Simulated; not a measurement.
# Molecular dynamics of GeNH₇ (part 1 of 5)

The run: molecular dynamics of GeNH₇. Method and program: RKS PBE0-D4/def2-mTZVP.

It belongs to a series of runs on one base structure; here: dynamics from the highest image of the converged band. Figures and captions count atoms from 1; the log counts them from 0 in places.

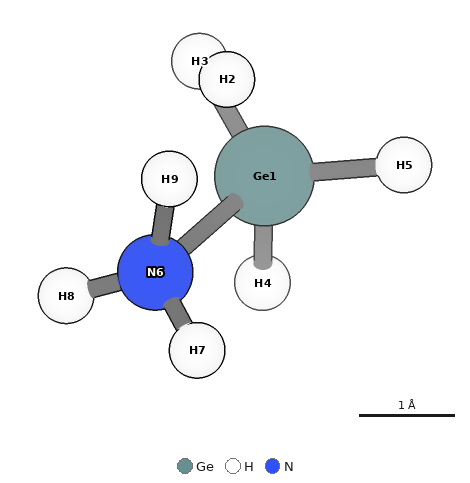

The input geometry (ball-and-stick view, seen at a tilt; atoms are numbered from 1 in the order of the input). Sticks mark near contacts. Bond lengths as drawn: Ge–H 1.53 to 1.57 Å, Ge–N 2.00 Å and H–N 1.02 to 1.17 Å.

### Input
```yaml
crystal:
  periodic: [false, false, false]
  atoms:
    - { symbol: Ge, position_ang: [-0.301793, 0.037233, -0.172001] }
    - { symbol: H, position_ang: [-0.06587, -0.996257, 1.659702] }
    - { symbol: H, position_ang: [0.943721, 0.800325, 0.28316] }
    - { symbol: H, position_ang: [-0.948484, 0.92852, -1.292694] }
    - { symbol: H, position_ang: [-0.134604, -1.346938, -0.806493] }
    - { symbol: "N", position_ang: [-1.858436, 0.193981, 1.066026] }
    - { symbol: H, position_ang: [-2.6984, -0.291374, 0.756621] }
    - { symbol: H, position_ang: [-2.108891, 1.12916, 1.38263] }
    - { symbol: H, position_ang: [-1.147845, -0.454648, 1.73035] }
basis:
  gaussian: { orbitals: def2-mTZVP }
hamiltonian:
  xc: pbe0
  dispersion: d4
md:
  timestep: 0.5
  n_steps: 200
  ensemble: nve
  temperature: 300.0
  initial_velocities: maxwell_boltzmann
  seed: 9973
```

Run on 1 thread of Arm Neoverse V1, 24 GiB of memory available, shared host.

Command:
```bash
dft run input.yaml --threads 1 --pin off --max-ram 2048MiB --backend cpu --events-out ev --progress --plain --runs-dir out
```

### Output
```
Engine: dft, aarch64-unknown-linux-gnu
Functional definition: PBE0
  parameter a = 0.25
  parameter kappa = 0.804
  parameter beta = 0.06672455060314922
  exchange = (1 - a)*pbe_x(kappa = kappa, mu = beta*pi^2/3) + a*exact_x
  correlation = pbe_c(beta = beta)
783 factors; integrals over basis functions are off by at most 5.2e-4 eV
mean field evaluation 1: about -58106.2400 eV, gradient 5.2e1 eV
mean field evaluation 2: about -58100.1033 eV, gradient 7.2e1 eV
mean field evaluation 4: about -58110.8541 eV, gradient 1.8e0 eV
mean field evaluation 8: about -58110.8733 eV, gradient 7.5e-2 eV
mean field -58110.87331660 eV, -2135.5352054203 hartree, gradient 7.4e-5 eV, S^2 0.000000; 0 other end points of the search recorded, 0 dependent functions left out
the calculation of the forces begins
reference -58110.87334360 eV, -2135.5352064127 hartree; 23, 23 occupied and 53, 53 virtual orbitals, 783 factors
md step     0: t =     0.00 fs  T =   300.0 K  F+E_penalty+E_count = -58110.98529939 eV  E_kin = 0.271446 eV  conserved = -58110.71385339 eV  (24 SCF iters)
these checks for a lower state are left out or cut short: starts, cluster_reference, orbital_swaps, neighbouring_geometries, increment
783 factors; integrals over basis functions are off by at most 5.2e-4 eV
mean field evaluation 16: about -58110.8488 eV, gradient 1.1e0 eV
mean field -58110.86519618 eV, -2135.5349070005 hartree, gradient 1.4e-5 eV, S^2 0.000000; 0 other end points of the search recorded, 0 dependent functions left out
the calculation of the forces begins
reference -58110.86522319 eV, -2135.5349079932 hartree; 23, 23 occupied and 53, 53 virtual orbitals, 783 factors
md step     1: t =     0.50 fs  T =   291.1 K  F+E_penalty+E_count = -58110.97713048 eV  E_kin = 0.263404 eV  conserved = -58110.71372614 eV  (29 SCF iters, 3 dispersion substeps)
[... from here on the SCF iterations and repeated set-up lines of each step are left out, up to the last step ...]
md step     2: t =     1.00 fs  T =   266.4 K  F+E_penalty+E_count = -58110.95441716 eV  E_kin = 0.241001 eV  conserved = -58110.71341581 eV  (30 SCF iters, 3 dispersion substeps)
md step     3: t =     1.50 fs  T =   231.0 K  F+E_penalty+E_count = -58110.92202651 eV  E_kin = 0.209010 eV  conserved = -58110.71301628 eV  (29 SCF iters, 3 dispersion substeps)
md step     4: t =     2.00 fs  T =   191.9 K  F+E_penalty+E_count = -58110.88628327 eV  E_kin = 0.173661 eV  conserved = -58110.71262255 eV  (28 SCF iters, 3 dispersion substeps)
md step     5: t =     2.50 fs  T =   156.0 K  F+E_penalty+E_count = -58110.85344279 eV  E_kin = 0.141127 eV  conserved = -58110.71231543 eV  (28 SCF iters, 3 dispersion substeps)
md step     6: t =     3.00 fs  T =   128.5 K  F+E_penalty+E_count = -58110.82838607 eV  E_kin = 0.116234 eV  conserved = -58110.71215254 eV  (28 SCF iters, 3 dispersion substeps)
md step     7: t =     3.50 fs  T =   112.2 K  F+E_penalty+E_count = -58110.81370568 eV  E_kin = 0.101548 eV  conserved = -58110.71215810 eV  (24 SCF iters, 3 dispersion substeps)
md step     8: t =     4.00 fs  T =   107.2 K  F+E_penalty+E_count = -58110.80934666 eV  E_kin = 0.097034 eV  conserved = -58110.71231237 eV  (28 SCF iters, 3 dispersion substeps)
md step     9: t =     4.50 fs  T =   111.0 K  F+E_penalty+E_count = -58110.81295329 eV  E_kin = 0.100405 eV  conserved = -58110.71254804 eV  (28 SCF iters, 3 dispersion substeps)
md step    10: t =     5.00 fs  T =   119.6 K  F+E_penalty+E_count = -58110.82094597 eV  E_kin = 0.108180 eV  conserved = -58110.71276549 eV  (29 SCF iters, 3 dispersion substeps)
md step    11: t =     5.50 fs  T =   129.5 K  F+E_penalty+E_count = -58110.83005787 eV  E_kin = 0.117184 eV  conserved = -58110.71287400 eV  (27 SCF iters, 3 dispersion substeps)
md step    12: t =     6.00 fs  T =   139.1 K  F+E_penalty+E_count = -58110.83868407 eV  E_kin = 0.125837 eV  conserved = -58110.71284732 eV  (27 SCF iters, 3 dispersion substeps)
md step    13: t =     6.50 fs  T =   148.6 K  F+E_penalty+E_count = -58110.84722046 eV  E_kin = 0.134465 eV  conserved = -58110.71275557 eV  (28 SCF iters, 3 dispersion substeps)
md step    14: t =     7.00 fs  T =   159.4 K  F+E_penalty+E_count = -58110.85697319 eV  E_kin = 0.144245 eV  conserved = -58110.71272786 eV  (28 SCF iters, 3 dispersion substeps)
md step    15: t =     7.50 fs  T =   171.7 K  F+E_penalty+E_count = -58110.86823360 eV  E_kin = 0.155380 eV  conserved = -58110.71285401 eV  (28 SCF iters, 3 dispersion substeps)
md step    16: t =     8.00 fs  T =   183.3 K  F+E_penalty+E_count = -58110.87897201 eV  E_kin = 0.165868 eV  conserved = -58110.71310375 eV  (29 SCF iters, 3 dispersion substeps)
md step    17: t =     8.50 fs  T =   190.1 K  F+E_penalty+E_count = -58110.88530537 eV  E_kin = 0.171961 eV  conserved = -58110.71334390 eV  (24 SCF iters, 3 dispersion substeps)
md step    18: t =     9.00 fs  T =   187.9 K  F+E_penalty+E_count = -58110.88349258 eV  E_kin = 0.170058 eV  conserved = -58110.71343452 eV  (29 SCF iters, 3 dispersion substeps)
md step    19: t =     9.50 fs  T =   175.5 K  F+E_penalty+E_count = -58110.87206766 eV  E_kin = 0.158755 eV  conserved = -58110.71331258 eV  (30 SCF iters, 3 dispersion substeps)
md step    20: t =    10.00 fs  T =   154.5 K  F+E_penalty+E_count = -58110.85284736 eV  E_kin = 0.139838 eV  conserved = -58110.71300937 eV  (29 SCF iters, 3 dispersion substeps)
md step    21: t =    10.50 fs  T =   130.3 K  F+E_penalty+E_count = -58110.83050547 eV  E_kin = 0.117890 eV  conserved = -58110.71261515 eV  (29 SCF iters, 3 dispersion substeps)
md step    22: t =    11.00 fs  T =   109.4 K  F+E_penalty+E_count = -58110.81119702 eV  E_kin = 0.098962 eV  conserved = -58110.71223507 eV  (29 SCF iters, 3 dispersion substeps)
md step    23: t =    11.50 fs  T =    98.3 K  F+E_penalty+E_count = -58110.80090529 eV  E_kin = 0.088946 eV  conserved = -58110.71195879 eV  (23 SCF iters, 3 dispersion substeps)
md step    24: t =    12.00 fs  T =   101.8 K  F+E_penalty+E_count = -58110.80400184 eV  E_kin = 0.092155 eV  conserved = -58110.71184682 eV  (22 SCF iters, 3 dispersion substeps)
md step    25: t =    12.50 fs  T =   122.0 K  F+E_penalty+E_count = -58110.82227007 eV  E_kin = 0.110345 eV  conserved = -58110.71192489 eV  (29 SCF iters, 3 dispersion substeps)
md step    26: t =    13.00 fs  T =   157.3 K  F+E_penalty+E_count = -58110.85449712 eV  E_kin = 0.142315 eV  conserved = -58110.71218248 eV  (29 SCF iters, 3 dispersion substeps)
md step    27: t =    13.50 fs  T =   203.5 K  F+E_penalty+E_count = -58110.89666839 eV  E_kin = 0.184096 eV  conserved = -58110.71257254 eV  (28 SCF iters, 3 dispersion substeps)
md step    28: t =    14.00 fs  T =   253.9 K  F+E_penalty+E_count = -58110.94275665 eV  E_kin = 0.229740 eV  conserved = -58110.71301648 eV  (28 SCF iters, 3 dispersion substeps)
md step    29: t =    14.50 fs  T =   301.3 K  F+E_penalty+E_count = -58110.98601820 eV  E_kin = 0.272603 eV  conserved = -58110.71341521 eV  (28 SCF iters, 3 dispersion substeps)
md step    30: t =    15.00 fs  T =   339.2 K  F+E_penalty+E_count = -58111.02058536 eV  E_kin = 0.306913 eV  conserved = -58110.71367214 eV  (28 SCF iters, 3 dispersion substeps)
md step    31: t =    15.50 fs  T =   363.9 K  F+E_penalty+E_count = -58111.04298374 eV  E_kin = 0.329264 eV  conserved = -58110.71371999 eV  (28 SCF iters, 3 dispersion substeps)
md step    32: t =    16.00 fs  T =   375.3 K  F+E_penalty+E_count = -58111.05314793 eV  E_kin = 0.339609 eV  conserved = -58110.71353888 eV  (28 SCF iters, 3 dispersion substeps)
md step    33: t =    16.50 fs  T =   377.4 K  F+E_penalty+E_count = -58111.05465444 eV  E_kin = 0.341497 eV  conserved = -58110.71315729 eV  (28 SCF iters, 3 dispersion substeps)
md step    34: t =    17.00 fs  T =   377.4 K  F+E_penalty+E_count = -58111.05413898 eV  E_kin = 0.341483 eV  conserved = -58110.71265583 eV  (27 SCF iters, 3 dispersion substeps)
md step    35: t =    17.50 fs  T =   384.2 K  F+E_penalty+E_count = -58111.05985369 eV  E_kin = 0.347664 eV  conserved = -58110.71218959 eV  (23 SCF iters, 3 dispersion substeps)
md step    36: t =    18.00 fs  T =   405.8 K  F+E_penalty+E_count = -58111.07915041 eV  E_kin = 0.367173 eV  conserved = -58110.71197715 eV  (27 SCF iters, 3 dispersion substeps)
md step    37: t =    18.50 fs  T =   445.5 K  F+E_penalty+E_count = -58111.11523862 eV  E_kin = 0.403063 eV  conserved = -58110.71217583 eV  (27 SCF iters, 3 dispersion substeps)
md step    38: t =    19.00 fs  T =   499.9 K  F+E_penalty+E_count = -58111.16504604 eV  E_kin = 0.452326 eV  conserved = -58110.71272054 eV  (27 SCF iters, 3 dispersion substeps)
md step    39: t =    19.50 fs  T =   560.3 K  F+E_penalty+E_count = -58111.22032010 eV  E_kin = 0.506990 eV  conserved = -58110.71333051 eV  (27 SCF iters, 3 dispersion substeps)
md step    40: t =    20.00 fs  T =   616.8 K  F+E_penalty+E_count = -58111.27176747 eV  E_kin = 0.558055 eV  conserved = -58110.71371236 eV  (27 SCF iters, 3 dispersion substeps)
md step    41: t =    20.50 fs  T =   662.7 K  F+E_penalty+E_count = -58111.31341151 eV  E_kin = 0.599665 eV  conserved = -58110.71374657 eV  (27 SCF iters, 3 dispersion substeps)
md step    42: t =    21.00 fs  T =   697.4 K  F+E_penalty+E_count = -58111.34451004 eV  E_kin = 0.631004 eV  conserved = -58110.71350568 eV  (27 SCF iters, 3 dispersion substeps)
md step    43: t =    21.50 fs  T =   724.4 K  F+E_penalty+E_count = -58111.36863176 eV  E_kin = 0.655476 eV  conserved = -58110.71315550 eV  (27 SCF iters, 3 dispersion substeps)
md step    44: t =    22.00 fs  T =   749.7 K  F+E_penalty+E_count = -58111.39121307 eV  E_kin = 0.678357 eV  conserved = -58110.71285590 eV  (27 SCF iters, 3 dispersion substeps)
md step    45: t =    22.50 fs  T =   778.5 K  F+E_penalty+E_count = -58111.41707773 eV  E_kin = 0.704366 eV  conserved = -58110.71271211 eV  (27 SCF iters, 3 dispersion substeps)
md step    46: t =    23.00 fs  T =   813.4 K  F+E_penalty+E_count = -58111.44873331 eV  E_kin = 0.735967 eV  conserved = -58110.71276648 eV  (27 SCF iters, 3 dispersion substeps)
md step    47: t =    23.50 fs  T =   853.9 K  F+E_penalty+E_count = -58111.48564392 eV  E_kin = 0.772638 eV  conserved = -58110.71300628 eV  (27 SCF iters, 3 dispersion substeps)
md step    48: t =    24.00 fs  T =   896.3 K  F+E_penalty+E_count = -58111.52440018 eV  E_kin = 0.811028 eV  conserved = -58110.71337245 eV  (27 SCF iters, 3 dispersion substeps)
md step    49: t =    24.50 fs  T =   934.9 K  F+E_penalty+E_count = -58111.55964728 eV  E_kin = 0.845879 eV  conserved = -58110.71376869 eV  (26 SCF iters, 3 dispersion substeps)
md step    50: t =    25.00 fs  T =   963.2 K  F+E_penalty+E_count = -58111.58561950 eV  E_kin = 0.871549 eV  conserved = -58110.71407076 eV  (26 SCF iters, 3 dispersion substeps)
md step    51: t =    25.50 fs  T =   977.0 K  F+E_penalty+E_count = -58111.59811410 eV  E_kin = 0.883976 eV  conserved = -58110.71413853 eV  (26 SCF iters, 3 dispersion substeps)
md step    52: t =    26.00 fs  T =   975.7 K  F+E_penalty+E_count = -58111.59667017 eV  E_kin = 0.882823 eV  conserved = -58110.71384677 eV  (26 SCF iters, 3 dispersion substeps)
md step    53: t =    26.50 fs  T =   965.1 K  F+E_penalty+E_count = -58111.58639703 eV  E_kin = 0.873229 eV  conserved = -58110.71316753 eV  (23 SCF iters, 3 dispersion substeps)
md step    54: t =    27.00 fs  T =   956.9 K  F+E_penalty+E_count = -58111.57815160 eV  E_kin = 0.865855 eV  conserved = -58110.71229706 eV  (27 SCF iters, 3 dispersion substeps)
md step    55: t =    27.50 fs  T =   965.5 K  F+E_penalty+E_count = -58111.58531719 eV  E_kin = 0.873639 eV  conserved = -58110.71167820 eV  (27 SCF iters, 3 dispersion substeps)
md step    56: t =    28.00 fs  T =  1000.7 K  F+E_penalty+E_count = -58111.61716074 eV  E_kin = 0.905423 eV  conserved = -58110.71173740 eV  (27 SCF iters, 3 dispersion substeps)
md step    57: t =    28.50 fs  T =  1061.2 K  F+E_penalty+E_count = -58111.67269434 eV  E_kin = 0.960198 eV  conserved = -58110.71249629 eV  (27 SCF iters, 3 dispersion substeps)
md step    58: t =    29.00 fs  T =  1134.9 K  F+E_penalty+E_count = -58111.74043618 eV  E_kin = 1.026917 eV  conserved = -58110.71351914 eV  (27 SCF iters, 3 dispersion substeps)
md step    59: t =    29.50 fs  T =  1205.2 K  F+E_penalty+E_count = -58111.80474908 eV  E_kin = 1.090462 eV  conserved = -58110.71428744 eV  (27 SCF iters, 3 dispersion substeps)
md step    60: t =    30.00 fs  T =  1258.8 K  F+E_penalty+E_count = -58111.85354988 eV  E_kin = 1.138991 eV  conserved = -58110.71455893 eV  (27 SCF iters, 3 dispersion substeps)
md step    61: t =    30.50 fs  T =  1290.6 K  F+E_penalty+E_count = -58111.88218566 eV  E_kin = 1.167785 eV  conserved = -58110.71440048 eV  (27 SCF iters, 3 dispersion substeps)
md step    62: t =    31.00 fs  T =  1302.7 K  F+E_penalty+E_count = -58111.89270777 eV  E_kin = 1.178689 eV  conserved = -58110.71401847 eV  (27 SCF iters, 3 dispersion substeps)
md step    63: t =    31.50 fs  T =  1301.1 K  F+E_penalty+E_count = -58111.89085197 eV  E_kin = 1.177246 eV  conserved = -58110.71360627 eV  (27 SCF iters, 3 dispersion substeps)
md step    64: t =    32.00 fs  T =  1292.8 K  F+E_penalty+E_count = -58111.88302148 eV  E_kin = 1.169736 eV  conserved = -58110.71328523 eV  (27 SCF iters, 3 dispersion substeps)
md step    65: t =    32.50 fs  T =  1283.3 K  F+E_penalty+E_count = -58111.87428981 eV  E_kin = 1.161183 eV  conserved = -58110.71310705 eV  (27 SCF iters, 3 dispersion substeps)
md step    66: t =    33.00 fs  T =  1275.8 K  F+E_penalty+E_count = -58111.86748364 eV  E_kin = 1.154408 eV  conserved = -58110.71307607 eV  (27 SCF iters, 3 dispersion substeps)
md step    67: t =    33.50 fs  T =  1270.8 K  F+E_penalty+E_count = -58111.86305634 eV  E_kin = 1.149888 eV  conserved = -58110.71316795 eV  (27 SCF iters, 3 dispersion substeps)
md step    68: t =    34.00 fs  T =  1266.7 K  F+E_penalty+E_count = -58111.85947223 eV  E_kin = 1.146133 eV  conserved = -58110.71333890 eV  (27 SCF iters, 3 dispersion substeps)
md step    69: t =    34.50 fs  T =  1260.4 K  F+E_penalty+E_count = -58111.85395816 eV  E_kin = 1.140437 eV  conserved = -58110.71352151 eV  (27 SCF iters, 3 dispersion substeps)
md step    70: t =    35.00 fs  T =  1248.9 K  F+E_penalty+E_count = -58111.84365669 eV  E_kin = 1.130044 eV  conserved = -58110.71361309 eV  (27 SCF iters, 3 dispersion substeps)
md step    71: t =    35.50 fs  T =  1231.0 K  F+E_penalty+E_count = -58111.82730457 eV  E_kin = 1.113826 eV  conserved = -58110.71347838 eV  (25 SCF iters, 3 dispersion substeps)
md step    72: t =    36.00 fs  T =  1209.4 K  F+E_penalty+E_count = -58111.80728374 eV  E_kin = 1.094269 eV  conserved = -58110.71301477 eV  (27 SCF iters, 3 dispersion substeps)
md step    73: t =    36.50 fs  T =  1192.1 K  F+E_penalty+E_count = -58111.79097187 eV  E_kin = 1.078676 eV  conserved = -58110.71229626 eV  (27 SCF iters, 3 dispersion substeps)
md step    74: t =    37.00 fs  T =  1191.0 K  F+E_penalty+E_count = -58111.78933192 eV  E_kin = 1.077658 eV  conserved = -58110.71167356 eV  (27 SCF iters, 3 dispersion substeps)
md step    75: t =    37.50 fs  T =  1215.7 K  F+E_penalty+E_count = -58111.81156372 eV  E_kin = 1.099955 eV  conserved = -58110.71160864 eV  (27 SCF iters, 3 dispersion substeps)
md step    76: t =    38.00 fs  T =  1266.7 K  F+E_penalty+E_count = -58111.85842742 eV  E_kin = 1.146155 eV  conserved = -58110.71227282 eV  (28 SCF iters, 3 dispersion substeps)
md step    77: t =    38.50 fs  T =  1333.5 K  F+E_penalty+E_count = -58111.91988053 eV  E_kin = 1.206535 eV  conserved = -58110.71334553 eV  (28 SCF iters, 3 dispersion substeps)
md step    78: t =    39.00 fs  T =  1398.6 K  F+E_penalty+E_count = -58111.97974703 eV  E_kin = 1.265461 eV  conserved = -58110.71428609 eV  (28 SCF iters, 3 dispersion substeps)
md step    79: t =    39.50 fs  T =  1446.6 K  F+E_penalty+E_count = -58112.02366586 eV  E_kin = 1.308920 eV  conserved = -58110.71474553 eV  (28 SCF iters, 3 dispersion substeps)
md step    80: t =    40.00 fs  T =  1469.7 K  F+E_penalty+E_count = -58112.04448176 eV  E_kin = 1.329783 eV  conserved = -58110.71469908 eV  (28 SCF iters, 3 dispersion substeps)
md step    81: t =    40.50 fs  T =  1468.4 K  F+E_penalty+E_count = -58112.04292215 eV  E_kin = 1.328611 eV  conserved = -58110.71431148 eV  (28 SCF iters, 3 dispersion substeps)
md step    82: t =    41.00 fs  T =  1449.5 K  F+E_penalty+E_count = -58112.02527324 eV  E_kin = 1.311505 eV  conserved = -58110.71376844 eV  (28 SCF iters, 3 dispersion substeps)
md step    83: t =    41.50 fs  T =  1422.7 K  F+E_penalty+E_count = -58112.00050713 eV  E_kin = 1.287307 eV  conserved = -58110.71320019 eV  (28 SCF iters, 3 dispersion substeps)
md step    84: t =    42.00 fs  T =  1398.5 K  F+E_penalty+E_count = -58111.97810492 eV  E_kin = 1.265417 eV  conserved = -58110.71268761 eV  (28 SCF iters, 3 dispersion substeps)
md step    85: t =    42.50 fs  T =  1386.3 K  F+E_penalty+E_count = -58111.96660623 eV  E_kin = 1.254308 eV  conserved = -58110.71229782 eV  (27 SCF iters, 3 dispersion substeps)
md step    86: t =    43.00 fs  T =  1392.9 K  F+E_penalty+E_count = -58111.97242570 eV  E_kin = 1.260317 eV  conserved = -58110.71210845 eV  (27 SCF iters, 3 dispersion substeps)
md step    87: t =    43.50 fs  T =  1421.7 K  F+E_penalty+E_count = -58111.99861115 eV  E_kin = 1.286413 eV  conserved = -58110.71219816 eV  (27 SCF iters, 3 dispersion substeps)
md step    88: t =    44.00 fs  T =  1471.1 K  F+E_penalty+E_count = -58112.04370767 eV  E_kin = 1.331109 eV  conserved = -58110.71259860 eV  (27 SCF iters, 3 dispersion substeps)
md step    89: t =    44.50 fs  T =  1534.2 K  F+E_penalty+E_count = -58112.10144240 eV  E_kin = 1.388216 eV  conserved = -58110.71322676 eV  (27 SCF iters, 3 dispersion substeps)
md step    90: t =    45.00 fs  T =  1600.7 K  F+E_penalty+E_count = -58112.16218246 eV  E_kin = 1.448335 eV  conserved = -58110.71384789 eV  (24 SCF iters, 3 dispersion substeps)
md step    91: t =    45.50 fs  T =  1660.5 K  F+E_penalty+E_count = -58112.21660696 eV  E_kin = 1.502470 eV  conserved = -58110.71413663 eV  (27 SCF iters, 3 dispersion substeps)
md step    92: t =    46.00 fs  T =  1709.3 K  F+E_penalty+E_count = -58112.26052442 eV  E_kin = 1.546643 eV  conserved = -58110.71388120 eV  (27 SCF iters, 3 dispersion substeps)
md step    93: t =    46.50 fs  T =  1751.2 K  F+E_penalty+E_count = -58112.29776552 eV  E_kin = 1.584531 eV  conserved = -58110.71323417 eV  (26 SCF iters, 3 dispersion substeps)
md step    94: t =    47.00 fs  T =  1795.9 K  F+E_penalty+E_count = -58112.33767988 eV  E_kin = 1.624956 eV  conserved = -58110.71272338 eV  (27 SCF iters, 3 dispersion substeps)
md step    95: t =    47.50 fs  T =  1850.7 K  F+E_penalty+E_count = -58112.38740586 eV  E_kin = 1.674569 eV  conserved = -58110.71283724 eV  (27 SCF iters, 3 dispersion substeps)
md step    96: t =    48.00 fs  T =  1913.5 K  F+E_penalty+E_count = -58112.44490288 eV  E_kin = 1.731356 eV  conserved = -58110.71354716 eV  (27 SCF iters, 3 dispersion substeps)
md step    97: t =    48.50 fs  T =  1972.8 K  F+E_penalty+E_count = -58112.49935064 eV  E_kin = 1.785002 eV  conserved = -58110.71434847 eV  (27 SCF iters, 3 dispersion substeps)
md step    98: t =    49.00 fs  T =  2015.5 K  F+E_penalty+E_count = -58112.53840121 eV  E_kin = 1.823658 eV  conserved = -58110.71474349 eV  (27 SCF iters, 3 dispersion substeps)
md step    99: t =    49.50 fs  T =  2034.7 K  F+E_penalty+E_count = -58112.55560878 eV  E_kin = 1.841032 eV  conserved = -58110.71457664 eV  (27 SCF iters, 3 dispersion substeps)
md step   100: t =    50.00 fs  T =  2032.5 K  F+E_penalty+E_count = -58112.55305782 eV  E_kin = 1.839064 eV  conserved = -58110.71399384 eV  (27 SCF iters, 3 dispersion substeps)
md step   101: t =    50.50 fs  T =  2018.3 K  F+E_penalty+E_count = -58112.53941777 eV  E_kin = 1.826170 eV  conserved = -58110.71324756 eV  (27 SCF iters, 3 dispersion substeps)
md step   102: t =    51.00 fs  T =  2004.4 K  F+E_penalty+E_count = -58112.52614407 eV  E_kin = 1.813583 eV  conserved = -58110.71256092 eV  (27 SCF iters, 3 dispersion substeps)
md step   103: t =    51.50 fs  T =  2002.4 K  F+E_penalty+E_count = -58112.52393510 eV  E_kin = 1.811849 eV  conserved = -58110.71208657 eV  (27 SCF iters, 3 dispersion substeps)
```

The PBE0-D4/def2-mTZVP dynamics run behind this (9 atoms in its input) took 8.8 min of wall time on one thread of Arm Neoverse V1. The machine was shared, so the time is rough. The program was a development build.
